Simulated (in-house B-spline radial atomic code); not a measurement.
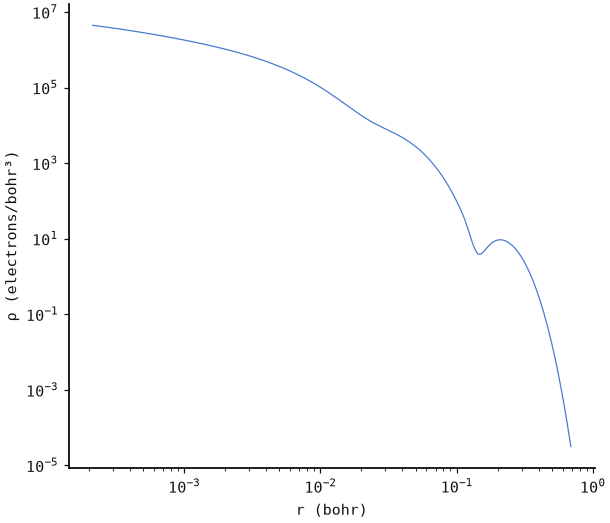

The plutonium ion Pu⁸⁶⁺; electrons: [He] 2s1 2p4 4d1 (open shells shared over both j by 2j + 1). Method: Dirac-Hartree-Fock, average of configuration, Fermi nucleus, basis-set limit; computed with an in-house B-spline radial code.

The plot shows the electron density ρ(r) on a logarithmic scale.

Question: What does the plot show?

Answer: The density falls from 4.4×10⁶ electrons/bohr³ at the inner end (r = 0.00021 bohr) to 0.001 at r = 0.587 bohr, a common measure of the size of an atom or ion. The highest occupied orbital, 4d5/2 (⟨r⟩ = 0.235 bohr, −6569 eV), is also the most diffuse and sets the fall-off far out: over the last part drawn ln ρ falls by 34 per bohr, against 2√(−2ε) = 44 for the pure exponential. The steps in the slope mark the shells; the radial density has its minima at 0.024 and 0.14 bohr.

Time and hardware: the run behind this took 0.22 s (wall time) on one thread (processor not recorded).
